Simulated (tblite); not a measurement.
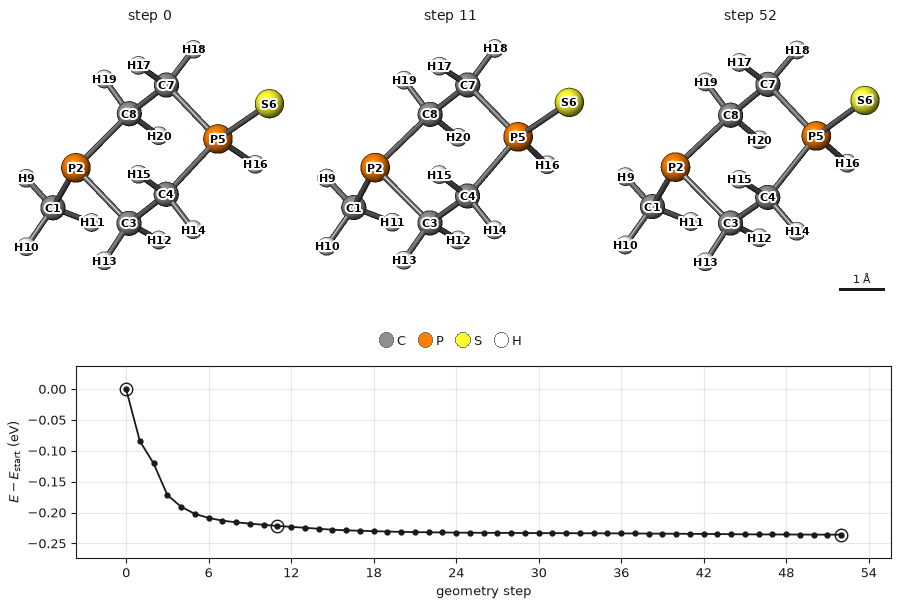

Frames of a relaxation of C₅H₁₂P₂S, marked on the history of the run. A ball-and-stick model, seen from a free direction.

Theory: tblite, GFN2-xTB geometry optimisation, gas phase. 

> Describe the path.

H16 moves most after the best rigid fit: 0.19 Å. By element the largest moves are H 0.19 Å, S 0.17 Å, P 0.13 Å, C 0.08 Å. Some distances before and after: P5–S6 1.954 → 1.927 Å, P2–C8 1.845 → 1.863 Å, C4–P5 1.818 → 1.834 Å, P5–H16 1.416 → 1.406 Å. Among the angles between lasting bonds that change: C4–P5–H16 110.8° → 100.8°, C7–P5–H16 110.4° → 100.7°, S6–P5–H16 107.5° → 116.1°. Over 52 geometry steps the energy falls by 0.236 eV. Cost: 0.44 s on 1 thread of Arm Neoverse V1, with other jobs on the host. From step 0 to 11: H16 moves most (0.19 Å), energy −0.222 eV. From step 11 to 52: S6 moves most (0.13 Å), energy −0.014 eV.

```csv
step,"E − E(0), eV"
0,0.0000
1,-0.0842
2,-0.1203
3,-0.1716
4,-0.1906
5,-0.2021
6,-0.2086
7,-0.2131
8,-0.2157
9,-0.2178
10,-0.2198
12,-0.2231
14,-0.2262
17,-0.2294
19,-0.2307
21,-0.2317
23,-0.2322
25,-0.2326
28,-0.2330
30,-0.2332
32,-0.2334
34,-0.2336
37,-0.2338
39,-0.2341
41,-0.2344
43,-0.2347
45,-0.2352
48,-0.2355
50,-0.2357
52,-0.2358
```
